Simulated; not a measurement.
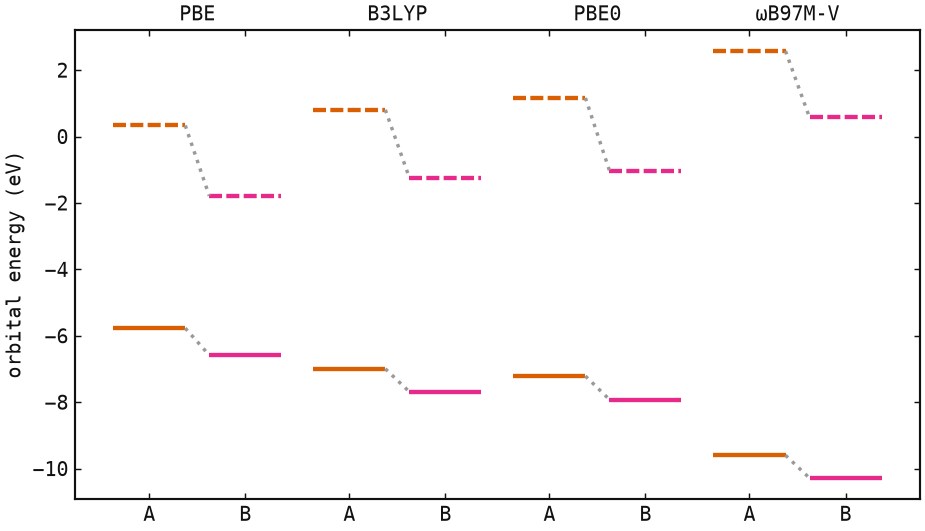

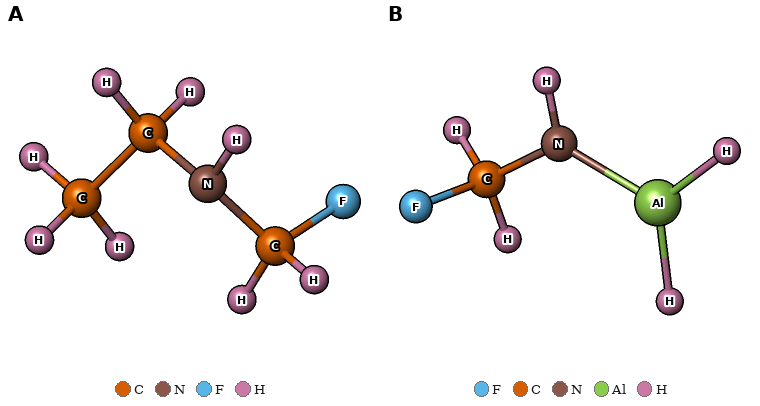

One change: A, C₃H₈FN (SMILES CCNCF), becomes B, CH₅AlFN (SMILES FC[NH][AlH2]). C₂H₅ on N is replaced by AlH₂. HOMO (solid) and LUMO (dashed) computed in def2-TZVPP at PBE0-D4/def2-TZVP geometries, both minima by their frequencies, gas phase. Empty levels above zero depend strongly on the basis.

Q: What does the change do to HOMO and LUMO?

A: PBE: the HOMO falls by 0.81 eV, the LUMO falls by 2.12 eV, and the separation goes from 6.11 to 4.80 eV. B3LYP: the HOMO falls by 0.69 eV, the LUMO falls by 2.04 eV, and the separation goes from 7.80 to 6.45 eV. PBE0: the HOMO falls by 0.71 eV, the LUMO falls by 2.19 eV, and the separation goes from 8.38 to 6.90 eV. ωB97M-V: the HOMO falls by 0.69 eV, the LUMO falls by 2.00 eV, and the separation goes from 12.17 to 10.86 eV.

Q: Do the functionals agree on the effect?

A: They agree on the direction for both levels; the HOMO shift lies between −0.81 and −0.69 eV and the LUMO shift between −2.19 and −2.00 eV, while the separations themselves differ by up to 6.1 eV between functionals.

Caveats: one conformer of each flexible molecule.
